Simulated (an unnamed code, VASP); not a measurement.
# CoRu35 in two plane-wave programs

Aim: how closely do two programs agree when they are given the same cell, functional and k mesh? The structure shown is the end of the VASP relaxation below.

Main program and level: unnamed code; plane waves, with VASP 6.6.1 beside it; single point at PBEsol.

## (1) The starting structure

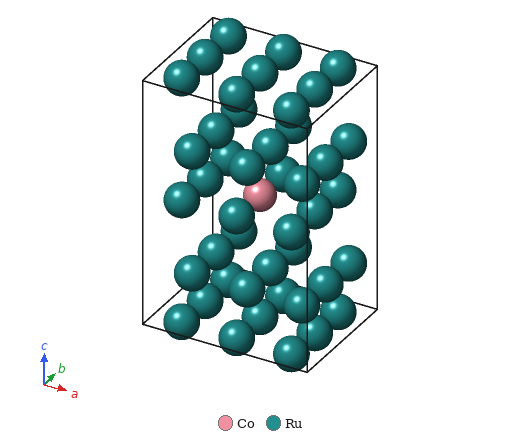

The starting structure, seen slightly off an axis (cobalt pink, ruthenium teal). Some periodic images of atoms are drawn too.

The cell holds 36 atoms: 1 Co and 35 Ru. Its edges and angles: a = 8.058 Å, b = 8.058 Å, c = 8.466 Å, α = 90.0°, β = 90.0°, γ = 120.0°. It derives from Ru. Nearest the centre at fractional (0.000, 0.000, 0.000): Co1 at 0.00 Å, Ru36 at 2.61 Å, Ru20 at 2.61 Å, Ru19 at 2.61 Å, Ru35 at 2.61 Å, Ru23 at 2.61 Å, Ru24 at 2.61 Å, Ru17 at 2.68 Å.

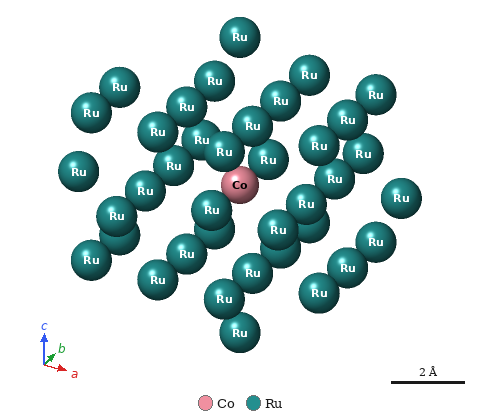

The atoms within 5 Å of the centre.

## (2) VASP: relaxation, PBEsol

This run makes the geometry at which the two programs are then compared.

Lines of VASP's logs that name or quote its potential files are left out.

File INCAR:

```
SYSTEM = CoRu35
PREC = Normal
ENCUT = 300
EDIFF = 1E-05
NELM = 120
ISMEAR = 1
SIGMA = 0.2
LREAL = Auto
ALGO = Fast
GGA = PS
NBANDS = 176
ISPIN = 2
MAGMOM = 0.6 0 0 0 0 0 0 0 0 0 0 0 0 0 0 0 0 0 0 0.6 0 0 0 0 0 0 0 0 0 0 0 0 0 0 0.6 0.6
LASPH = .TRUE.
LMAXMIX = 4
LORBIT = 11
LWAVE = .FALSE.
LCHARG = .TRUE.
KPAR = 4
NCORE = 2
IBRION = 2
NSW = 50
ISIF = 2
EDIFFG = -0.03
POTIM = 0.4
MAXMIX = 40
ISYM = 2
```

File POSCAR:

```
CoRu35
1.0
    8.0578742847      0.0000000000      0.0000000000
   -4.0289371425      6.9783238311      0.0000000000
    0.0000000000      0.0000000000      8.4663850394
Co Ru
1 35
Direct
    0.0000000000      0.0000000000      0.0000000000
    0.0000000000      0.0000000000      0.5000000000
    0.0000000000      0.3333333300      0.0000000000
    0.0000000000      0.3333333300      0.5000000000
    0.0000000000      0.6666666700      0.0000000000
    0.0000000000      0.6666666700      0.5000000000
    0.3333333300      0.0000000000      0.0000000000
    0.3333333300      0.0000000000      0.5000000000
    0.3333333300      0.3333333300      0.0000000000
    0.3333333300      0.3333333300      0.5000000000
    0.3333333300      0.6666666700      0.0000000000
    0.3333333300      0.6666666700      0.5000000000
    0.6666666700      0.0000000000      0.0000000000
    0.6666666700      0.0000000000      0.5000000000
    0.6666666700      0.3333333300      0.0000000000
    0.6666666700      0.3333333300      0.5000000000
    0.6666666700      0.6666666700      0.0000000000
    0.6666666700      0.6666666700      0.5000000000
    0.1111111100      0.2222222200      0.2500000000
    0.1111111100      0.2222222200      0.7500000000
    0.1111111100      0.5555555600      0.2500000000
    0.1111111100      0.5555555600      0.7500000000
    0.1111111100      0.8888888900      0.2500000000
    0.1111111100      0.8888888900      0.7500000000
    0.4444444400      0.2222222200      0.2500000000
    0.4444444400      0.2222222200      0.7500000000
    0.4444444400      0.5555555600      0.2500000000
    0.4444444400      0.5555555600      0.7500000000
    0.4444444400      0.8888888900      0.2500000000
    0.4444444400      0.8888888900      0.7500000000
    0.7777777800      0.2222222200      0.2500000000
    0.7777777800      0.2222222200      0.7500000000
    0.7777777800      0.5555555600      0.2500000000
    0.7777777800      0.5555555600      0.7500000000
    0.7777777800      0.8888888900      0.2500000000
    0.7777777800      0.8888888900      0.7500000000
```

File KPOINTS:

```
Automatic mesh
0
Gamma
5 5 4
0 0 0
```

PAW data sets: Co and Ru (PBE family, release 64).

Run with:

```sh
mpirun -np 8 vasp_std
```

Numbers of over 12 decimals in the logs are rounded to 6 here.

Log:

```text
[banner, memory and clock lines left out]
running    8 mpi-ranks, on    1 nodes
[...]
|                                                                             |
|               ----> ADVICE to this user running VASP <----                  |
|                                                                             |
|     You enforced a specific xc type in the INCAR file but a different       |
|     [... a line on the potential file left out ...]
|     I HOPE YOU KNOW WHAT YOU ARE DOING!                                     |
|                                                                             |

 LDA part: xc-table for (Slater+PW92), standard interpolation
 POSCAR, INCAR and KPOINTS ok, starting setup
[...]
entering main loop
       N       E                     dE             d eps       ncg     rms          rms(c)
DAV:   1     0.133507915589E+04    0.13351E+04   -0.93334E+04 35912   0.102E+03
DAV:   2    -0.250285806868E+03   -0.15854E+04   -0.14863E+04 36696   0.277E+02
DAV:   3    -0.387032460283E+03   -0.13675E+03   -0.12757E+03 52744   0.704E+01
DAV:   4    -0.394644511898E+03   -0.76121E+01   -0.73917E+01 48024   0.167E+01
[...]
RMM:  25    -0.364690089640E+03    0.39397E-04   -0.43155E-05 26279   0.136E-02    0.152E-01
RMM:  26    -0.364690063554E+03    0.26086E-04   -0.44359E-05 26268   0.122E-02    0.889E-02
RMM:  27    -0.364690063098E+03    0.45532E-06   -0.86673E-06 20603   0.704E-03
   1 F= -.36469006E+03 E0= -.36469355E+03  d E =-.364690E+03  mag=    -0.0175
[... from here on, the cycles between the ionic steps are left out ...]
   2 F= -.36470879E+03 E0= -.36471336E+03  d E =-.187247E-01  mag=     0.0073
   3 F= -.36470993E+03 E0= -.36471483E+03  d E =-.198706E-01  mag=     0.0061
   4 F= -.36470993E+03 E0= -.36471481E+03  d E =-.198713E-01  mag=     0.0047
   5 F= -.36471063E+03 E0= -.36471562E+03  d E =-.691084E-03  mag=    -0.0033
   6 F= -.36471064E+03 E0= -.36471562E+03  d E =-.702801E-03  mag=    -0.0004
   7 F= -.36471056E+03 E0= -.36471561E+03  d E =0.742867E-04  mag=     0.0019
   8 F= -.36471070E+03 E0= -.36471571E+03  d E =-.632000E-04  mag=     0.0005
[...]
reached required accuracy - stopping structural energy minimisation
```

OUTCAR, selected parts (step 2):

```text
  Total      -10.2611857    -10.2575493     -3.8432061      0.0030017      0.0000248     -0.0000291
  in kB      -34.5333337    -34.5210958    -12.9340529      0.0101022      0.0000834     -0.0000978
  external PRESSURE =     -27.3294941 kB  Pullay stress =       0.0000000 kB

 POSITION                                       TOTAL-FORCE (eV/Angst)
 -----------------------------------------------------------------------------------
      4.02894      6.97832      0.00000         0.000007      0.000010      0.000006
      8.05787      0.00000      4.23319         0.000019      0.000009     -0.000012
     -1.33955      2.32102      0.00000        -0.006236      0.000486     -0.000003
     -1.33813      2.32667      4.23319         0.010216      0.005070      0.000005
     -2.68865      4.65774      0.00000        -0.002677     -0.005639     -0.000009
     -2.68304      4.65614      4.23319         0.009493      0.006321      0.000011
     -1.34910      6.97789      0.00000         0.003539      0.005157     -0.000017
     -1.34492      6.97384      4.23319        -0.000739     -0.011369      0.000016
      1.33954      2.32102      0.00000         0.006225      0.000490      0.000002
      1.33813      2.32667      4.23319        -0.010213      0.005052     -0.000007
     -0.00000      4.65222      0.00000         0.000009     -0.000015     -0.000000
     -0.00000      4.65222      4.23319         0.000006     -0.000021     -0.000001
      1.34910      6.97789      0.00000        -0.003538      0.005168     -0.000017
      1.34492      6.97384      4.23319         0.000711     -0.011359      0.000021
[...]
-----------------------------------------------------------------------------------
    total drift:                                0.000001      0.000011     -0.000007

  FREE ENERGIE OF THE ION-ELECTRON SYSTEM (eV)
  ---------------------------------------------------
  free  energy   TOTEN  =      -364.7107004108 eV

  energy  without entropy=     -364.7257205658  energy(sigma->0) =     -364.71570713

 reached required accuracy - stopping structural energy minimisation

 magnetization (x)
# of ion       s       p       d       tot
------------------------------------------
    1       -0.000  -0.000   0.000   0.000
    2       -0.000  -0.000   0.000   0.000
    3       -0.000  -0.000   0.000  -0.000
    4       -0.000  -0.000  -0.000  -0.000
    5       -0.000  -0.000   0.000  -0.000
    6       -0.000  -0.000  -0.000  -0.000
    7       -0.000  -0.000   0.000  -0.000
    8       -0.000  -0.000  -0.000  -0.000
    9       -0.000  -0.000  -0.000  -0.000
   10       -0.000  -0.000  -0.000  -0.000
   11       -0.000  -0.000   0.000   0.000
   12       -0.000  -0.000  -0.000  -0.000
   13       -0.000  -0.000   0.000   0.000
[...]
--------------------------------------------------
tot         -0.000  -0.000   0.000   0.000

[... 1 further part left out ...]
```

(Continued in part 2 of 2.)

[Lines on the potential files, build, host, timing and source positions are cut from VASP's logs without a mark.]

[Logs are printed without paths, hosts, clocks, repeated set-up lines and the standing remarks that a program may print on its own settings, such as how far it seeks lower states.]

[Hosts, paths, dates, database ids (printed as entryN), source tags and the programs' standing remarks are cut or masked in the printed files.]
